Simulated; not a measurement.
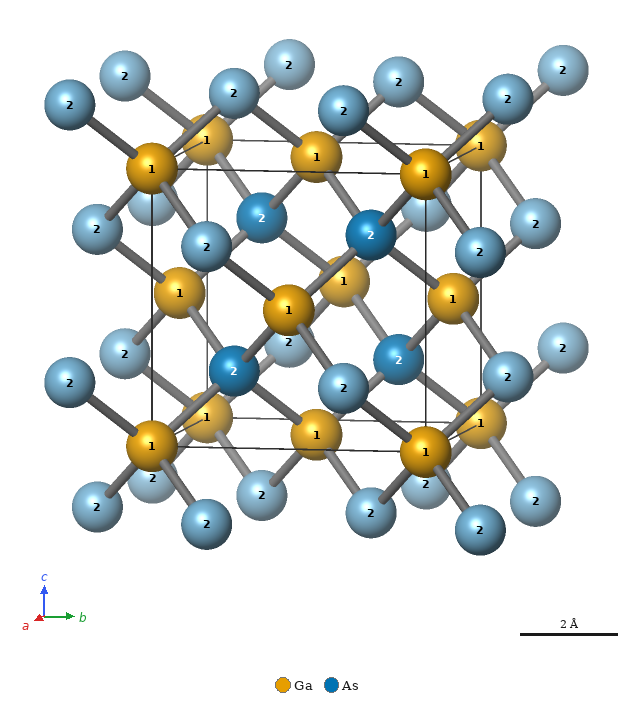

**Figure 1.** The structure as given in the input (ball-and-stick view of the cell 4 times as large as that of the calculation, set on its symmetry axes, seen slightly off an axis; neighbours outside the cell are drawn fainter; atoms are numbered from 1 in the order of the input).

**GaAs: geometry relaxation**

GaAs (F-43m, 2 atoms in the cell), computed with DFT, PBE, PAW with the program's default frozen-core files, scalar-relativistic, no spin polarisation.

The structure was built on a prototype by a generator; it need not be a known phase. It belongs to a series of runs on one base structure; here: bulk cell relaxed. Figures and captions count atoms from 1; the log counts them from 0 in places.

## Output
```
Engine: dft, x86_64-unknown-linux-gnu
Pseudopotentials: kind: paw
Pseudopotential: Ga, paw, valence charge 13, recommended cutoff 420 eV (normal), Ga.paw
Pseudopotential: As, paw, valence charge 15, recommended cutoff 420 eV (normal), As.paw
Functional definition: PBE
  parameter kappa = 0.804
  parameter beta = 0.06672455060314922
  exchange = pbe_x(kappa = kappa, mu = beta*pi^2/3)
  correlation = pbe_c(beta = beta)
Crystal: 2 atoms, lattice volume = 48.658 Å³
Basis set: ecut = 420 eV, 941 PW (Γ), exchange–correlation on 60×60×60 points (8 copies of the dense FFT grid, shifted against one another)
Bands: 18, of which v1, the nominal top of the filled ones, is band 14 counted from 1 (13 counted from 0)
Symmetry: 24 space group operations
Space group: F-43m (ITA 216), of the structure as read, at distance tolerance 3.7e-5 Å
k-points: 47 of 1000 (time reversal used)
Non-local potential: Ga, projectors of the file, l = 0: 2, l = 1: 2, l = 2: 3, l = 3: 1
Non-local potential: As, projectors of the file, l = 0: 2, l = 1: 2, l = 2: 3, l = 3: 1
PAW form: soft (Blöchl's): semilocal exchange-correlation on the pseudo side does not see the compensation charge
PAW one-centre angular grid: Ga, 590 points (default); XC on 64 Gauss nodes
PAW one-centre angular grid: As, 590 points (default); XC on 64 Gauss nodes
Initial density: superposition of atomic densities (neutral atoms: chi_scale 0, normalization atom), corrected by the library's trained network
Initial wavefunctions: pseudopotential atomic-orbital guess
Functional: x = pbe(κ = 0.804, μ = 0.2195149727645171), c = pbe(β = 0.06672455060314922)
SCF iter   1: F=—  HF=-8639.854769 eV  |F-HF|=—  |Δ(HF+E_count)|=         —  Δρ=1.94e-3  dr2=3.28e-3  ethr=1.77e-3  ⟨swp⟩=6.0  Hψ=3940  notcnv=0
preconditioner: auto → none  [insulator: Δε(μ)=0.788 eV  Ē_g=15.144 eV  σ=0.020 eV  W_gap=0.69  n_scr=14 (ndim 8)  ℏωp=22.6 eV  f_vac=0.111  D(μ)=0.07/eV (n_scr^D=0)  ε∞_Penn≈3.2]
SCF iter   2: F=—  HF=-8639.853768 eV  |F-HF|=—  |Δ(HF+E_count)|=   1.00e-3  Δρ=8.35e-4  dr2=3.54e-4  ethr=1.17e-5  ⟨swp⟩=2.0  Hψ=1833  notcnv=0
SCF iter   3: F=—  HF=-8639.853727 eV  |F-HF|=—  |Δ(HF+E_count)|=   4.10e-5  Δρ=2.95e-4  dr2=5.29e-5  ethr=1.26e-6  ⟨swp⟩=2.0  Hψ=1389  notcnv=0
SCF iter   4: F=—  HF=-8639.853749 eV  |F-HF|=—  |Δ(HF+E_count)|=   2.15e-5  Δρ=1.07e-4  dr2=4.82e-6  ethr=1.89e-7  ⟨swp⟩=2.0  Hψ=1270  notcnv=0
SCF iter   5: F=—  HF=-8639.853757 eV  |F-HF|=—  |Δ(HF+E_count)|=   8.36e-6  Δρ=2.51e-5  dr2=1.40e-7  ethr=1.72e-8  ⟨swp⟩=2.0  Hψ=1270  notcnv=0
SCF iter   6: F=-8639.853757 eV  HF=-8639.853757 eV  |F-HF|=1.37e-8  |Δ(HF+E_count)|=   9.82e-8  Δρ=7.37e-6  dr2=2.38e-8  ethr=3.57e-10  ⟨swp⟩=4.0  Hψ=3008  notcnv=0
SCF 1 converged in 6 iterations: F = -8639.853757 eV  dr2 = 2.38e-8
  greatest PAW one-centre occupation: 0.999 electrons in one spin orbital (limit 2), on the As atom at site 1 (counted from 0), in its partial waves of l = 2
relax step   1: F+E_penalty+E_count = -8639.85375743 eV  Δ(F+E_penalty+E_count) = +0.000e0 eV  max|allowed force component| = 1.110e-16 eV/Å  Δτ_max = 0.0000 Å  P = -1.453 GPa  Ω = 48.658 Å³  (6 SCF iters, dr2 threshold 1.00e-7 eV, accepted)
Crystal: 2 atoms, lattice volume = 47.606 Å³
Initial density: handed on by an earlier stage of this run
Initial wavefunctions: those handed on with the density
iter 1 solved again at ethr=1.34e-6 eV; its pass at ethr=3.10e-3 eV (dr2=3.76e-4 eV) is discarded
SCF iter   1: F=—  HF=-8639.859654 eV  |F-HF|=—  |Δ(HF+E_count)|=         —  Δρ=8.23e-4  dr2=3.76e-4  ethr=1.34e-6  ⟨swp⟩=2.0  Hψ=4850  notcnv=0
preconditioner: auto → none  [insulator: Δε(μ)=0.131 eV  Ē_g=15.236 eV  σ=0.020 eV  W_gap=0.92  n_scr=14 (ndim 8)  ℏωp=22.8 eV  f_vac=0.088  D(μ)=0.01/eV (n_scr^D=0)  ε∞_Penn≈3.2]
SCF iter   2: F=—  HF=-8639.859646 eV  |F-HF|=—  |Δ(HF+E_count)|=   8.00e-6  Δρ=3.85e-4  dr2=6.92e-5  ethr=1.34e-6  ⟨swp⟩=1.3  Hψ=866  notcnv=0
SCF iter   3: F=—  HF=-8639.859664 eV  |F-HF|=—  |Δ(HF+E_count)|=   1.82e-5  Δρ=7.67e-5  dr2=4.01e-6  ethr=2.47e-7  ⟨swp⟩=3.0  Hψ=1287  notcnv=0
SCF iter   4: F=-8639.859663 eV  HF=-8639.859663 eV  |F-HF|=1.19e-7  |Δ(HF+E_count)|=   8.34e-7  Δρ=2.68e-5  dr2=1.93e-7  ethr=7.14e-10  ⟨swp⟩=3.0  Hψ=3783  notcnv=0
SCF 2 converged in 4 iterations: F = -8639.859663 eV  dr2 = 1.93e-7
relax step   2: F+E_penalty+E_count = -8639.85966349 eV  Δ(F+E_penalty+E_count) = -5.906e-3 eV  max|allowed force component| = 3.491e-17 eV/Å  Δτ_max = 0.0000 Å  P = -0.249 GPa  Ω = 47.606 Å³  energy of the carried Pulay correction = +2.078e-4 eV  (4 SCF iters, dr2 threshold 2.00e-7 eV, accepted)
Crystal: 2 atoms, lattice volume = 47.394 Å³
iter 1 solved again at ethr=5.83e-8 eV; its pass at ethr=3.10e-3 eV (dr2=1.63e-5 eV) is discarded
SCF iter   1: F=—  HF=-8639.859857 eV  |F-HF|=—  |Δ(HF+E_count)|=         —  Δρ=1.70e-4  dr2=1.58e-5  ethr=5.83e-8  ⟨swp⟩=2.0  Hψ=4669  notcnv=0
preconditioner: auto → none  [insulator: Δε(μ)=0.163 eV  Ē_g=15.253 eV  σ=0.020 eV  W_gap=0.96  n_scr=14 (ndim 8)  ℏωp=22.9 eV  f_vac=0.092  D(μ)=0.01/eV (n_scr^D=0)  ε∞_Penn≈3.3]
SCF iter   2: F=—  HF=-8639.859859 eV  |F-HF|=—  |Δ(HF+E_count)|=   2.34e-6  Δρ=8.36e-5  dr2=3.22e-6  ethr=5.63e-8  ⟨swp⟩=1.8  Hψ=973  notcnv=0
SCF iter   3: F=—  HF=-8639.859861 eV  |F-HF|=—  |Δ(HF+E_count)|=   1.51e-6  Δρ=1.89e-5  dr2=1.35e-7  ethr=5.55e-10  ⟨swp⟩=2.9  Hψ=3405  notcnv=0
SCF iter   4: F=-8639.859861 eV  HF=-8639.859861 eV  |F-HF|=7.99e-9  |Δ(HF+E_count)|=   5.87e-8  Δρ=5.36e-6  dr2=8.88e-9  ethr=4.81e-10  ⟨swp⟩=4.0  Hψ=2997  notcnv=0
SCF 3 converged in 4 iterations: F = -8639.859861 eV  dr2 = 8.88e-9
relax step   3: F+E_penalty+E_count = -8639.85986091 eV  Δ(F+E_penalty+E_count) = -1.974e-4 eV  max|allowed force component| = 2.551e-17 eV/Å  Δτ_max = 0.0000 Å  P = +0.018 GPa  Ω = 47.394 Å³  energy of the carried Pulay correction = +2.502e-4 eV  (4 SCF iters, dr2 threshold 1.55e-7 eV, accepted)
Initial wavefunctions: pseudopotential atomic-orbital guess (no wavefunctions were taken with the density)
iter 1 solved again at ethr=2.36e-7 eV; its pass at ethr=3.10e-3 eV (dr2=6.61e-5 eV) is discarded
SCF iter   1: F=—  HF=-8639.859612 eV  |F-HF|=—  |Δ(HF+E_count)|=         —  Δρ=2.68e-5  dr2=1.33e-7  ethr=2.36e-7  ⟨swp⟩=3.0  Hψ=5966  notcnv=0
preconditioner: auto → none  [insulator: Δε(μ)=0.163 eV  Ē_g=15.251 eV  σ=0.020 eV  W_gap=0.96  n_scr=14 (ndim 8)  ℏωp=22.9 eV  f_vac=0.094  D(μ)=0.01/eV (n_scr^D=0)  ε∞_Penn≈3.3]
SCF iter   2: F=—  HF=-8639.859611 eV  |F-HF|=—  |Δ(HF+E_count)|=   7.04e-7  Δρ=2.14e-5  dr2=9.58e-8  ethr=4.75e-10  ⟨swp⟩=2.0  Hψ=1402  notcnv=0
SCF iter   3: F=—  HF=-8639.859611 eV  |F-HF|=—  |Δ(HF+E_count)|=   3.72e-8  Δρ=3.22e-6  dr2=4.69e-9  ethr=3.42e-10  ⟨swp⟩=2.0  Hψ=1255  notcnv=0
SCF iter   4: F=—  HF=-8639.859611 eV  |F-HF|=—  |Δ(HF+E_count)|=   6.43e-9  Δρ=1.40e-6  dr2=6.45e-10  ethr=1.67e-11  ⟨swp⟩=2.1  Hψ=1482  notcnv=0
SCF iter   5: F=—  HF=-8639.859611 eV  |F-HF|=—  |Δ(HF+E_count)|=  9.09e-11  Δρ=3.77e-7  dr2=4.66e-11  ethr=2.30e-12  ⟨swp⟩=2.0  Hψ=1477  notcnv=0
SCF iter   6: F=-8639.859611 eV  HF=-8639.859611 eV  |F-HF|=3.64e-12  |Δ(HF+E_count)|=  3.27e-11  Δρ=4.95e-8  dr2=8.84e-13  ethr=1.00e-12  ⟨swp⟩=5.0  Hψ=3436  notcnv=0
SCF 4 converged in 6 iterations: F = -8639.859611 eV  dr2 = 8.84e-13
relax step   4: F+E_penalty+E_count = -8639.85961117 eV  Δ(F+E_penalty+E_count) = +2.497e-4 eV  max|allowed force component| = 3.961e-17 eV/Å  Δτ_max = 0.0000 Å  P = +0.018 GPa  Ω = 47.394 Å³  stress off target by 1.77e-2 GPa  SCF on the basis re-selected at this cell (its energy is not comparable with the rows above)  (6 SCF iters)
```

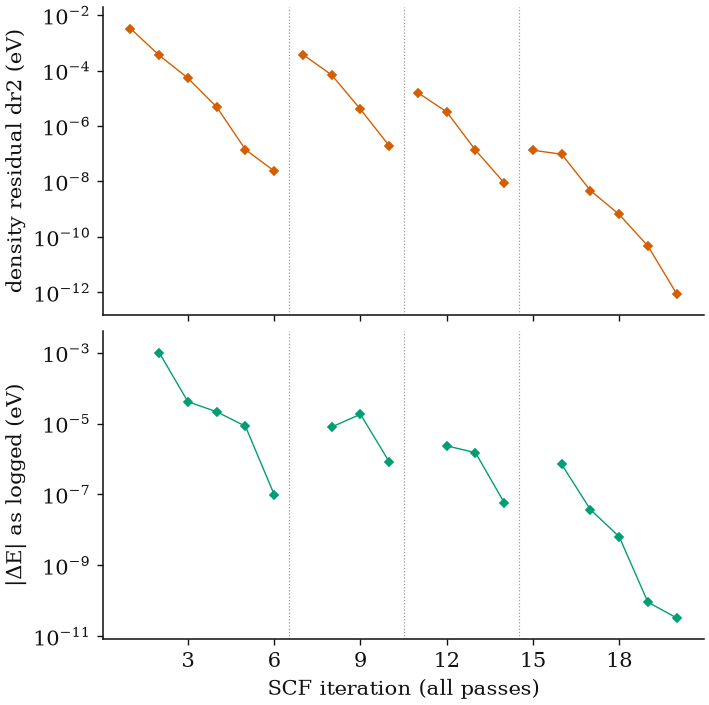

**Figure 2.** Convergence of the self-consistent field: density residual dr2 and size of the energy change against the SCF iteration. The dotted lines part the SCF passes of the relaxation: geometry steps, rejected trials and re-solves on a re-selected basis. The passes take 6, 4, 4 and 6 iterations.

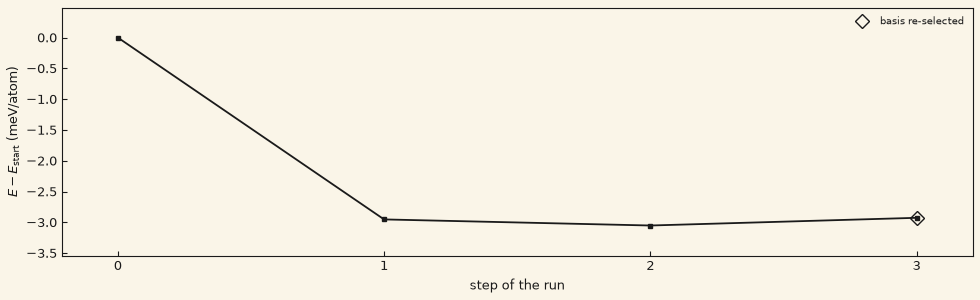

**Figure 3.** Progress of the relaxation, step by step (the first geometry is step 0 here and step 1 in the log).

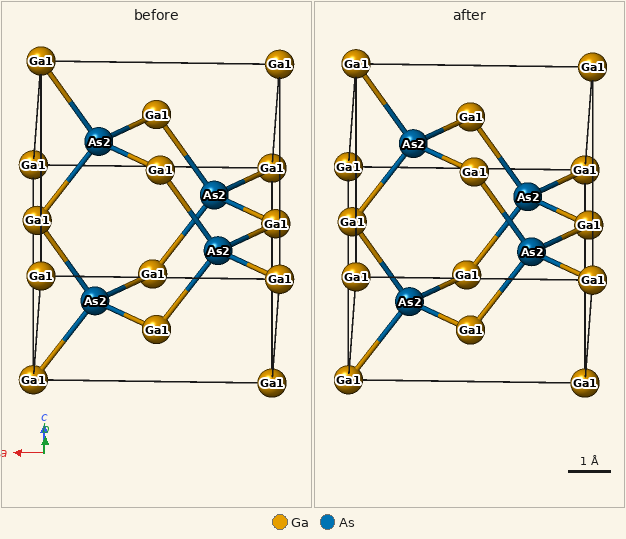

**Figure 4.** Before (left) and after (right) the relaxation, at one scale (ball-and-stick view of the cell 4 times as large as that of the calculation, set on its symmetry axes, seen at an oblique angle). The atoms keep their places relative to the cell (all moves are under 0.005 Å). Cell: a = b = c 5.795 → 5.745 Å (−0.9 %). Volume −2.6 %. Distances before and after: Ga1–As2 2.509 → 2.487 Å. The space group stays F-43m (No. 216). Over 2 geometry steps the energy falls by 3.1 meV per atom. All forces vanish by symmetry, so only the cell relaxes. Pressure: −1.45 GPa at the start and 0.02 GPa at the end. A last SCF at the same geometry on a re-selected plane-wave basis shifts the energy by +0.1 meV per atom. (Atoms are counted from 1 in the order of the input.)

```
basis re-selected at this cell: Δ(F+E_penalty+E_count) = +2.497e-4 eV, ΔP = -0.000 GPa vs the last step (what re-selecting the basis moved, of the pressure what is left beyond the Pulay correction that the steps carried, after the strain that the cell walked since its last selection, with what the two solves' SCF thresholds leave and, on support functions, any second-order correction that the steps lacked; it is no measure of the basis error at this ecutwfc). This SCF's stress stands 1.77e-2 GPa from its target on what of the cell is left free (relax.cell.stress_tol is 5.00e-2 GPa) and its largest allowed force component is 3.96e-17 eV/Å (relax.f_tol is 5.00e-3 eV/Å): within both
SCF converged after 6 iterations
Free energy (F): -8639.859611 eV
Harris-Foulkes:  -8639.859611 eV  (|F-HF|=3.64e-12)
Internal energy: -8639.859599 eV  (E = F + TS)
E sigma→0 (E₀):  -8639.859605 eV
Entropy (-TS):   -0.000012 eV (-0.006 meV/atom)
Fermi energy:    7.640295 eV
--- Per-component energies (eV) ---
  E_band       = -327.302507
  E_kinetic    = 218.194246
  E_local      = -3984.793442  (includes V_loc(G=0)·N_el)
  E_nonlocal   = -245.767801
  E_hartree    = 2000.781743
  E_xc         = -147.836681
  E_vxc        = -136.633835  (∫ρ·V_xc dr)
  E_paw        = -3824.420097  (= ΣΔE_a)
  E_vpaw       = -179.865010  (= ΣTr[D̂ρ^β])
  E_aug_tail   = -0.000109  (compensation charges beyond the density's cutoff)
  E_ewald      = -2656.017458
  E_smearing   = -0.000012  (= −TS)
  E_closure    = -0.000000  (closes the sum)
  Σ components = -8639.859611   (vs F -8639.859611, Δ=0.00e0)
--- Forces (eV/Å), atoms counted from 1 ---
  atom   1  Ga     0.00000000    -0.00000000    -0.00000000
  atom   2  As    -0.00000000    -0.00000000     0.00000000
  max |Σ_I F_I| component: 6.88e-17 eV/Å
--- Stress (GPa, compression-positive) ---
        0.017711       0.000000       0.000000
        0.000000       0.017711       0.000000
        0.000000       0.000000       0.017711
  P = ⅓ Tr σ = 0.0177 GPa (0.177 kbar)
--- Relaxed structure (3 steps of the walk, 3 accepted, 1 SCFs on fresh bases) ---
  F+E_penalty+E_count = -8639.85961117 eV   max|allowed force component| = 3.961e-17 eV/Å   (the final SCF, on the basis selected at the relaxed cell)
  cell:  # Å, volume = 47.3939 Å³
    - [1.006335976496879e-33, 2.8723074167629314, 2.8723074167629314]
    - [2.8723074167629314, 4.305589367796774e-33, 2.8723074167629314]
    - [2.8723074167629314, 2.8723074167629314, 3.426637692122285e-33]
  atoms:
    - { symbol: Ga, position: [-6.175772527145855e-34, 6.840429660112224e-34, 6.895817754526089e-34] }
    - { symbol: As, position: [0.25, 0.25, 0.25] }
```

## Trajectory as extended XYZ (Å, eV, eV/Å), 4 frames, from step=1 to step=4
```
2
Lattice="0.0000 2.8976 2.8976 2.8976 0.0000 2.8976 2.8976 2.8976 0.0000" Properties=species:S:1:pos:R:3:forces:R:3 step=1 energy=-8639.85376 pressure_GPa=-1.45
Ga    0.0000    0.0000    0.0000    0.0000   0.0000   0.0000
As    1.4488    1.4488    1.4488    0.0000   0.0000   0.0000
2
Lattice="0.0000 2.8766 2.8766 2.8766 0.0000 2.8766 2.8766 2.8766 0.0000" Properties=species:S:1:pos:R:3:forces:R:3 step=2 energy=-8639.85966 pressure_GPa=-0.25
Ga    0.0000    0.0000    0.0000    0.0000   0.0000   0.0000
As    1.4383    1.4383    1.4383    0.0000   0.0000   0.0000
2
Lattice="0.0000 2.8723 2.8723 2.8723 0.0000 2.8723 2.8723 2.8723 0.0000" Properties=species:S:1:pos:R:3:forces:R:3 step=3 energy=-8639.85986 pressure_GPa=0.02
Ga    0.0000    0.0000    0.0000    0.0000   0.0000   0.0000
As    1.4362    1.4362    1.4362    0.0000   0.0000   0.0000
2
Lattice="0.0000 2.8723 2.8723 2.8723 0.0000 2.8723 2.8723 2.8723 0.0000" Properties=species:S:1:pos:R:3:forces:R:3 step=4 energy=-8639.85961 pressure_GPa=0.02
Ga    0.0000    0.0000    0.0000    0.0000   0.0000   0.0000
As    1.4362    1.4362    1.4362    0.0000   0.0000   0.0000
```

This output came from the following input.

## Input file
```yaml
crystal:
  lattice:
    - [0.0, 2.897629242, 2.897629242]
    - [2.897629242, 0.0, 2.897629242]
    - [2.897629242, 2.897629242, 0.0]
  atoms:
    - { symbol: Ga, position: [0.0, 0.0, 0.0] }
    - { symbol: As, position: [0.25, 0.25, 0.25] }
kpoints:
  mp_grid: { grid: [10, 10, 10] }
scf:
  occupations: { method: fermi_dirac, width: 0.02 }
hamiltonian:
  xc: pbe
  pseudopotentials: { kind: paw }
output:
  forces: true
  stress: true
relax:
  f_tol: 0.005
  max_steps: 40
  cell: {}
```

Command:
```bash
dft run input.yaml --threads 1 --pin off --max-ram 3584MiB --backend cpu --events-out ev --progress --plain --runs-dir out
```

## Key numbers

- outcome: converged
- space group (tolerance 0.01 Å): F-43m (216)
- electrons treated: 28
- free energy: −8639.8596 eV
- Fermi energy: 7.640 eV
- pressure: 0.02 GPa
- final volume: 47.39 Å³
- largest force (length of the vector) at the end: under 0.001 eV/Å
- final cell: a = 4.062 Å, b = 4.062 Å, c = 4.062 Å, α = 60.00°, β = 60.00°, γ = 60.00°
- hardware: 1 thread of Intel Xeon (Granite Rapids), 64 GiB of memory available, shared host
- wall time: 11 s
- peak memory: 0.42 GiB
